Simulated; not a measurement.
# Effective band structure of SrEuAl8 (Eu on 50 % of the Sr sites, one arrangement), part 2 of 3

Wanted: the spectral function A(k,E) of SrEuAl8 (Eu on 50 % of the Sr sites, one arrangement) along the parent's path. Spin–orbit coupling is left out of the bands unless a step names it.

DFT, PBE+U, plane-wave PAW, default files, scalar-relativistic.

So far: The starting structure; Relaxation.

The structure was built from a prototype and need not be the compound's stable phase.

## Step 3: Unfolding onto the small cell

The supercell folds the bands of 4 small cells together. Projecting each state on the small cell's wave vectors undoes that and gives the initial-state part of what angle-resolved photoemission maps, without matrix elements.

File input.yaml:

```yaml
crystal:
  lattice:
    - [4.4024520375, -4.4024520375, 0.0]
    - [-2.2012260188, -6.6036780562, 5.562110285]
    - [-2.2012260188, -6.6036780562, -5.562110285]
  atoms:
    - { symbol: Eu, position: [0.7499572212, 0.7500427788, 0.7500427788], spin: 7.0 }
    - { symbol: Eu, position: [0.5000427788, 0.4999572212, 0.4999572212], spin: 7.0 }
    - { symbol: Sr, position: [0.2498525586, 0.2501474414, 0.2501474414] }
    - { symbol: Sr, position: [0.0001474414, -0.0001474414, -0.0001474414] }
    - { symbol: Al, position: [0.7492812579, 0.3664456448, 0.1349918394] }
    - { symbol: Al, position: [0.5007187421, 0.1150081606, 0.8835543552] }
    - { symbol: Al, position: [0.2507913218, 0.8643970128, 0.6340203436] }
    - { symbol: Al, position: [-0.0007913218, 0.6159796564, 0.3856029872] }
    - { symbol: Al, position: [0.7492812579, 0.1349918394, 0.3664456448] }
    - { symbol: Al, position: [0.5007187421, 0.8835543552, 0.1150081606] }
    - { symbol: Al, position: [0.2507913218, 0.6340203436, 0.8643970128] }
    - { symbol: Al, position: [-0.0007913218, 0.3856029872, 0.6159796564] }
    - { symbol: Al, position: [0.125, 0.8745797431, 0.3754202569] }
    - { symbol: Al, position: [0.8754727223, 0.625, 0.125] }
    - { symbol: Al, position: [0.625, 0.3754202569, 0.8745797431] }
    - { symbol: Al, position: [0.3745272777, 0.125, 0.625] }
    - { symbol: Al, position: [0.625, 0.8745797431, 0.3754202569] }
    - { symbol: Al, position: [0.3745272777, 0.625, 0.125] }
    - { symbol: Al, position: [0.125, 0.3754202569, 0.8745797431] }
    - { symbol: Al, position: [0.8754727223, 0.125, 0.625] }
magnetization:
  spin_polarized: true
kpoints:
  mp_grid: { grid: [6, 6, 6] }
scf:
  occupations: { method: fermi_dirac, width: 0.05 }
  n_extra_bands: 22
hamiltonian:
  xc: pbe
  pseudopotentials: { kind: paw }
  hubbard: [{ species: Eu, l: f, u_eff: 6 }]
output:
  forces: true
  stress: true
  efg: { contact_densities: true }
  dos:
    projected:
      site_lists:
        Eu1: [0, 1]
        Sr3: [2, 3]
        Al5: [4, 5, 8, 9]
        Al7: [6, 7, 10, 11]
        Al13: [12, 14, 16, 18]
        Al14: [13, 15, 17, 19]
    de: 0.05
    e_range: [-30, 12]
    method: { smearing: { sigma: 0.1, scheme: gaussian } }
  eigenstates:
    kpoints:
      - [0.0, 0.0, 0.0]
      - [0.0, -0.08333333, -0.08333333]
      - [0.0, -0.16666667, -0.16666667]
      - [0.0, -0.25, -0.25]
      - [0.0, -0.33333333, -0.33333333]
      - [0.0, -0.41666667, -0.41666667]
      # [... 33 more points ...]
      - [0.35140833, 0.32429583, 0.32429583]
      - [0.42169, 0.289155, 0.289155]
    e_range: [-9.0, 4.0]
    unfold: { supercell_matrix: [[-1, 1, 0], [-1, 0, -2], [-2, -1, -2]] }
```

Started as:

```sh
dft run input.yaml --threads 8 --pin off --max-ram 12288MiB --backend cpu --events-out ev --progress --plain --runs-dir out
```

Numbers of over 12 decimals in the logs are rounded to 6 here.

The program printed:

```text
[...]
Sr, Eu: output.efg is read without spin–orbit coupling, which moves field gradients at and beside such atoms by some per cent and up to a factor of two; PAW files take it under magnetization.noncollinear and magnetization.spin_orbit
[...]
Crystal: 20 atoms, lattice volume = 431.210 Å³
Basis set: ecut = 420 eV, 8385 PW (Γ), exchange–correlation on 90×120×120 points (8 copies of the dense FFT grid, shifted against one another)
Bands: 83, of which v1, the nominal top of the filled ones, is band 51 counted from 1 (50 counted from 0)
Symmetry: 8 space group operations
[...]
k-points: 46 of 216
[...]
SCF iter   1: F=—  HF=-33223.618980 eV  |F-HF|=—  |Δ(HF+E_count)|=         —  Δρ=2.28e-2 (↑2.28e-2 ↓1.82e-2)  dr2=8.12e0  dr2_m=8.10e-1  M=13.813 μB ∫|m|=14.048 μB  β_m=0.30  ethr=3.10e-3  ⟨swp⟩=8.8  Hψ=44100  notcnv=0  defer=1043
[...]
SCF iter   8: F=—  HF=-33225.877474 eV  |F-HF|=—  |Δ(HF+E_count)|=   1.09e-5  Δρ=7.00e-5 (↑7.00e-5 ↓1.76e-5)  dr2=3.95e-5  dr2_m=4.29e-6  M=14.077 μB ∫|m|=14.605 μB  β_m=0.99  ethr=2.48e-7  ⟨swp⟩=2.2  Hψ=11520  notcnv=0  defer=1
Bands: 73, of which v1, the nominal top of the filled ones, is band 51 counted from 1 (50 counted from 0)
[...]
SCF iter   1: F=—  HF=-33225.877506 eV  |F-HF|=—  |Δ(HF+E_count)|=         —  Δρ=1.31e-4 (↑1.31e-4 ↓1.77e-5)  dr2=1.04e-4  dr2_m=1.61e-5  M=14.076 μB ∫|m|=14.604 μB  ethr=5.23e-8  ⟨swp⟩=4.9  Hψ=70377  notcnv=0
iteration 1: the SCF starts in the orbital order of the open f shells that the search before it chose, by its bands or by converging an SCF in each of two, with that order's moments; no other order was found more than 0.2 meV higher (one found slightly lower counts as degenerate)
[...]
SCF iter   2: F=—  HF=-33225.877726 eV  |F-HF|=—  |Δ(HF+E_count)|=   2.20e-4  Δρ=2.64e-4 (↑2.64e-4 ↓6.31e-5)  dr2=1.06e-3  dr2_m=5.06e-5  M=14.079 μB ∫|m|=14.610 μB  β_m=0.30  ethr=5.23e-8  ⟨swp⟩=3.2  Hψ=13487  notcnv=0
[...]
SCF iter   7: F=-33225.877498 eV  HF=-33225.877498 eV  |F-HF|=1.34e-8  |Δ(HF+E_count)|=  9.46e-10  Δρ=1.52e-6 (↑1.52e-6 ↓6.49e-7)  dr2=2.47e-8  dr2_m=1.92e-9  M=14.077 μB ∫|m|=14.607 μB  ethr=8.20e-11  ⟨swp⟩=3.0  Hψ=23225  notcnv=0
SCF 1 converged in 7 iterations: F = -33225.877498 eV  dr2 = 2.47e-8
[...]
NSCF: frozen V_eff on 41 k-points
SCF converged after 15 iterations (8 of them in the search for the orbital order of the open f shells)
an eigenvalue changed by more than its tolerance at an iteration that met the thresholds in force, so the SCF went on 1 time: the last check found none over its tolerance
Magnetization: 14.0772 μB (58.0386 up, 43.9614 down)
Absolute magnetization: 14.6084 μB (∫|ρ↑−ρ↓|, with the PAW one-centre terms)
[...]
Per-site moments (μB) at R_I (Å): [(6.937050, 1.385090), (6.937050, 1.385090), (-0.0014733, 1.389590), (-0.0014733, 1.389590), (-0.0048881, 1.062082), (-0.0048881, 1.062082), (-0.00930944, 1.057139), (-0.00930944, 1.057139), (-0.0048881, 1.062082), (-0.0048881, 1.062082), (-0.00930944, 1.057139), (-0.00930944, 1.057139), (-0.00848136, 1.095251), (-0.00863913, 1.095875), (-0.00848136, 1.095251039796), (-0.00863913, 1.095875), (-0.00848136, 1.095251039796), (-0.00863913, 1.095875), (-0.00848136, 1.095251039796), (-0.00863913, 1.095875)]
Free energy (F): -33225.877498 eV
[...]
Internal energy: -33225.834691 eV  (E = F + TS)
E sigma→0 (E₀):  -33225.856095 eV
Entropy (-TS):   -0.042807 eV (-2.140 meV/atom)
Fermi energy:    7.806181 eV
[...]
--- Forces (eV/Å), atoms counted from 1 ---
  atom   1  Eu    -0.00279640    -0.00279640     0.00000000
  atom   2  Eu     0.00279640     0.00279640     0.00000000
  atom   3  Sr     0.00602216     0.00602216     0.00000000
  atom   4  Sr    -0.00602216    -0.00602216     0.00000000
  atom   5  Al    -0.00110355    -0.00110355     0.00334260
  atom   6  Al     0.00110355     0.00110355     0.00334260
  atom   7  Al    -0.00052225    -0.00052225    -0.00254150
  atom   8  Al     0.00052225     0.00052225    -0.00254150
  atom   9  Al    -0.00110355    -0.00110355    -0.00334260
  atom  10  Al     0.00110355     0.00110355    -0.00334260
  atom  11  Al    -0.00052225    -0.00052225     0.00254150
  atom  12  Al     0.00052225     0.00052225     0.00254150
  atom  13  Al     0.00000000     0.00000000     0.00189923
  atom  14  Al    -0.00233346     0.00233346     0.00000000
  atom  15  Al     0.00000000     0.00000000    -0.00189923
  atom  16  Al     0.00233346    -0.00233346    -0.00000000
  atom  17  Al     0.00000000     0.00000000     0.00189923
  atom  18  Al     0.00233346    -0.00233346     0.00000000
  atom  19  Al     0.00000000     0.00000000    -0.00189923
  atom  20  Al    -0.00233346     0.00233346     0.00000000
  max |Σ_I F_I| component: 2.60e-18 eV/Å
--- Stress (GPa, compression-positive) ---
        1.092017       0.071983       0.000000
        0.071983       1.092017       0.000000
        0.000000       0.000000       1.753052
  P = ⅓ Tr σ = 1.3124 GPa (13.124 kbar)
--- PAW observables at the nuclei: V_zz in 10²¹ V/m², potentials from the cell's mean, atoms counted from 1 ---
  atom   1  Eu V_zz =    +3.199390   η = 0.0165   by run symmetry: allowed
            electrostatic potential = -11494.966263 V   contact ρ = 3677728.591549 e/Å³   contact ρ_s (e/Å³): all electrons +6.519686, valence +66.692651
  atom   2  Eu V_zz =    +3.199390   η = 0.0165   by run symmetry: allowed
[...]
atom   3  Sr V_zz =    +1.461625   η = 0.0678   by run symmetry: allowed
[...]
atom   4  Sr V_zz =    +1.461625   η = 0.0678   by run symmetry: allowed
[...]
atom   5  Al V_zz =    -0.732233   η = 0.1484   by run symmetry: allowed
[...]
atom   6  Al V_zz =    -0.732233   η = 0.1484   by run symmetry: allowed
[...]
atom   7  Al V_zz =    -0.801069   η = 0.0414   by run symmetry: allowed
[...]
atom   8  Al V_zz =    -0.801069   η = 0.0414   by run symmetry: allowed
[...]
atom   9  Al V_zz =    -0.732233   η = 0.1484   by run symmetry: allowed
[...]
atom  10  Al V_zz =    -0.732233   η = 0.1484   by run symmetry: allowed
[...]
atom  11  Al V_zz =    -0.801069   η = 0.0414   by run symmetry: allowed
[...]
atom  12  Al V_zz =    -0.801069   η = 0.0414   by run symmetry: allowed
[...]
atom  13  Al V_zz =    -1.736921   η = 0.0522   by run symmetry: allowed
[...]
atom  14  Al V_zz =    -1.737699   η = 0.0146   by run symmetry: allowed
[...]
atom  15  Al V_zz =    -1.736921   η = 0.0522   by run symmetry: allowed
[...]
atom  16  Al V_zz =    -1.737699   η = 0.0146   by run symmetry: allowed
[...]
atom  17  Al V_zz =    -1.736921   η = 0.0522   by run symmetry: allowed
[...]
atom  18  Al V_zz =    -1.737699   η = 0.0146   by run symmetry: allowed
[...]
atom  19  Al V_zz =    -1.736921   η = 0.0522   by run symmetry: allowed
[...]
atom  20  Al V_zz =    -1.737699   η = 0.0146   by run symmetry: allowed
[...]
--- Band table (eV; the first three rows and the last of 92) ---
  k-point 0 ↑: bands = [... 47 lower, 5.5299, 5.6000, 5.8196, 6.6180, 6.6342, 6.6399, 6.6884, 6.6896, ... 18 higher]
  k-point 1 ↑: bands = [... 47 lower, 5.5812, 5.6061, 5.7436, 5.8713, 6.3988, 6.4318, 6.6081, 6.7373, ... 18 higher]
  k-point 2 ↑: bands = [... 47 lower, 5.5715, 5.6227, 5.6467, 5.6616, 6.0646, 6.0755, 6.2376, 6.8151, ... 18 higher]
  k-point 45 ↓: bands = [... 47 lower, 8.7941, 9.1114, 9.1248, 9.1507, 9.1613, 9.3718, 9.3911, 9.7374, ... 18 higher]
Occupation matrices written to <dir>
```

Elapsed: 1.7 min, on 8 threads of AMD EPYC 7B13 (Zen 3), shared host; peak memory 3.8 GiB.

This step gave:

```yaml
pressure: 1.312 GPa
zero_of_energy: Fermi level
share_of_occupied_states_in_no_projected_shell: 0.0091 of the occupied states in the window
dos_at_the_fermi_level: 5.153 states/eV/cell
```

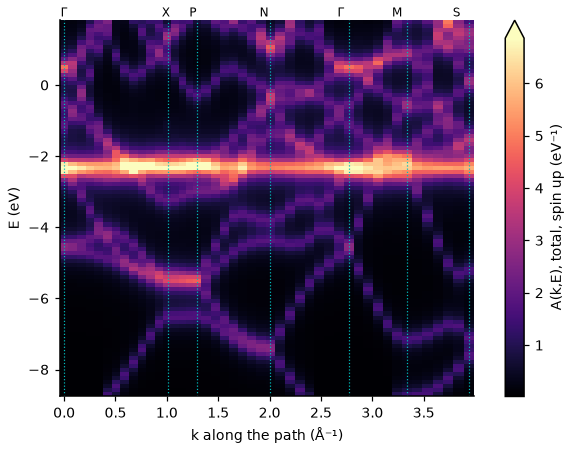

A(k,E), total, spin up over k along the path and E. Zero: Fermi level.

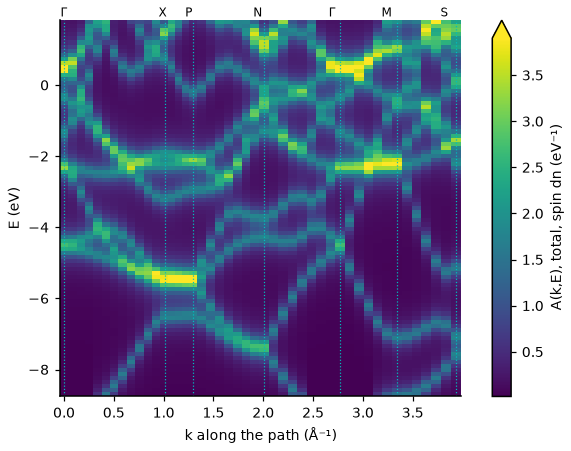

A(k,E), total, spin dn over k along the path and E. Zero: Fermi level.

Peaks of A(k,E) at the labelled points: for each region the eleven nearest the zero at most, each over 6 % of that point's highest, and the highest may be left out; weight and spread sum the levels within three half widths or 0.3 eV, so near peaks share levels. Peaks of the spectral function:

```tsv
point	weight on	E (eV)	A (1/eV)	weight near the peak	rms spread of levels (eV)
Γ	total	-4.52	5.464	3.991	0.09
Γ	total	-2.32	11.63	7.49	0.051
Γ	total	-1.26	3.327	2.03	0.115
Γ	total	-0.44	3.36	2.32	0.22
Γ	total	0.5	9.464	5.977	0.048
X	total	-6.52	3.539	2.001	0.014
X	total	-5.48	8.043	5.992	0.102
X	total	-3.22	3.712	1.993	0.026
X	total	-2.28	8.901	7.388	0.169
X	total	0.76	3.832	3.026	0.262
X	total	1.42	6.06	4.01	0.088
P	total	-6.48	3.588	2.004	0.032
P	total	-5.48	9.169	5.996	0.053
P	total	-2.96	4.063	2.102	0.062
P	total	-2.2	10.02	7.36	0.094
P	total	-0.24	3.26	1.976	0.035
N	total	-7.38	5.449	3.997	0.085
N	total	-4.32	3.558	3.965	0.282
N	total	-3.78	3.603	3.995	0.284
N	total	-2.3	5.323	3.508	0.117
N	total	-1.34	3.944	2.047	0.041
N	total	-0.42	6.447	5.927	0.192
N	total	1.08	7.942	5.996	0.12
M	total	-7.12	3.222	1.998	0.024
M	total	-2.24	10.5	9.505	0.19
M	total	-0.56	5.465	3.991	0.11
M	total	0.98	6.076	3.984	0.072
S	total	-7.6	3.617	3.997	0.27
S	total	-7.08	3.624	3.998	0.27
S	total	-5.18	3.203	1.999	0.04
S	total	-2.28	7.228	5.551	0.143
S	total	-1.54	6.89	4.825	0.208
S	total	0.1	5.605	3.982	0.102
S	total	1.08	4.857	5.004	0.22
S	total	1.5	5.932	5.983	0.244
```

The DOS has structure finer than the step of the table below, so its rows give means over 2 eV, whole bins alone (the curve runs from -21.4 to 1.52 eV). Peaks (eV: height): total -19.6: 27.1, -17.5: 53.4, -2.3: 60.6; Al 3p -4.7: 4.27, -3.5: 5.62, -3.1: 7.03, -2.2: 11.5; Al 3s -6.6: 3.39, -5.1: 2.83, -4.6: 2.61, 0.8: 2.78; Eu 4f -2.3: 48.0; Eu 5d -6.5: 0.458, -2.0: 1.06.

* holds the states left over by the projection beside any projected weight of its own, shared among the starred shells. Table of DOS by E, zero at the Fermi level; means over each step; 7 of 12 lines; values in states/eV/cell:

```tsv
E (eV)	total	Al 3p	Al 3s	Eu 4f	Eu 5d	Eu 6p*	Sr 4d*
-20	3.00	0.0592	0.00624	0	0.00151	0	0
-18	8.94	0.224	0.0255	8.2e-5	0.00582	0	0
-16	0.0572	0.00118	1.1e-4	0	3.8e-5	0	0
-14	0	0	0	0	0	0	0
-12	0	0	0	0	0	0	0
-10	0.303	0.0549	0.184	0	0.00173	9.5e-4	1.4e-4
-8	3.62	1.45	1.83	0.00123	0.128	0.0320	0.00474
-6	4.98	2.41	2.09	0.0103	0.280	0.0400	0.0139
-4	6.46	4.06	1.75	0.0958	0.274	0.0559	0.0269
-2	16.6	7.86	0.773	6.83	0.738	0.140	0.0969
0	7.49	4.32	1.40	0.0543	0.902	0.306	0.296
```

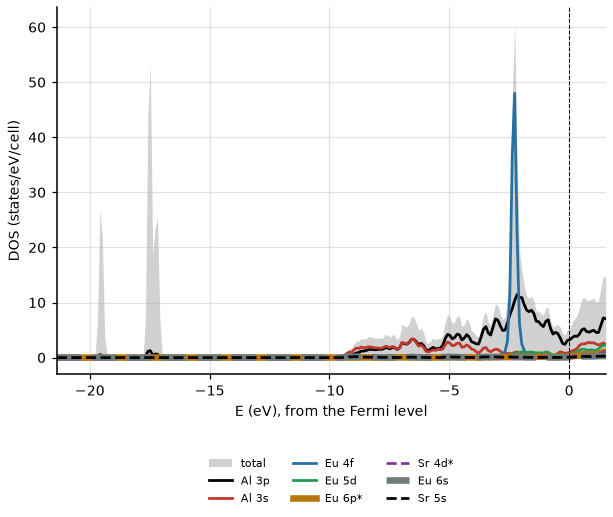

DOS, plotted against E.

Simulated valence spectra by photon energy, shown to 13 eV, since a deeper line would dwarf them at some energies; the 100 % can be that line's tail at the edge; this run's widths, added to any smearing of the DOS itself: Gaussian 0.6 eV, Lorentzian 0.05 eV. The intensity by binding energy, zero at the Fermi level; values in % of the maximum within 13 eV:

```tsv
binding energy (eV)	21.2 eV	150 eV	1486.7 eV	9251.7 eV
0	16.1	0.638	1.17	7.99
2	85.9	61.2	61.7	69.2
4	18.6	1.56	2.64	19.9
6	16.9	0.872	2.13	20.0
8	11.5	0.750	1.97	20.6
10	0.158	0.0228	0.0563	0.673
12	-	0.0106	0.0355	0.519
```

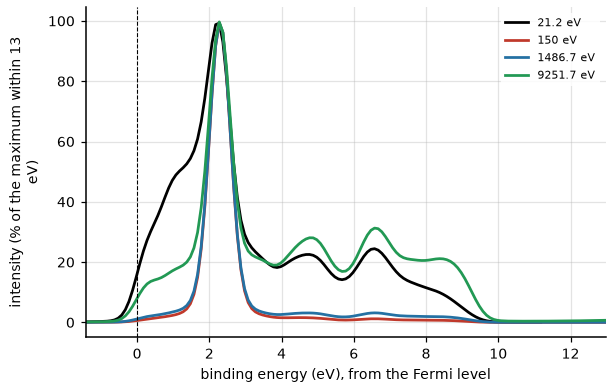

Intensity against binding energy.

Maxima picked by a test of local sharpness, so broad peaks and shoulders can be missing; peaks within 0.45 eV of a curve's cut are left out. Valence peaks, by row:

```tsv
photon energy (eV)	binding energy (eV)	height (% of the maximum within 13 eV)	main shell	its share (%)
21.2	6.55	24.5	Eu 5d	59.3
21.2	4.75	22.58	Eu 5d	52.51
21.2	2.25	100	Eu 4f	55.04
150	17.45	8.306	Sr 4p	79.46
150	2.3	100	Eu 4f	98.25
1487	19.55	35.24	Eu 5p	99.59
1487	17.45	92.84	Sr 4p	73.63
1487	2.3	100	Eu 4f	97.33
9252	19.55	1004	Eu 5p	99.85
9252	17.35	1564	Eu 5p	56.26
9252	8.4	21.16	Al 3s	79.94
9252	6.6	31.36	Al 3s	79.5
9252	4.8	28.14	Al 3s	76.51
9252	2.3	100	Eu 4f	80.61
```

(Part 2 of 3 ends here.)

[Logs are printed without paths, hosts, clocks, repeated set-up lines and the standing remarks that a program may print on its own settings, such as how far it seeks lower states.]

[Hosts, paths, dates, database ids (printed as entryN), source tags and the programs' standing remarks are cut or masked in the printed files.]

[Maps of the electrostatic potential energy from the program leave out the sawtooth potential of an applied field or a dipole correction, so their vacuum need not be flat; work functions include it.]
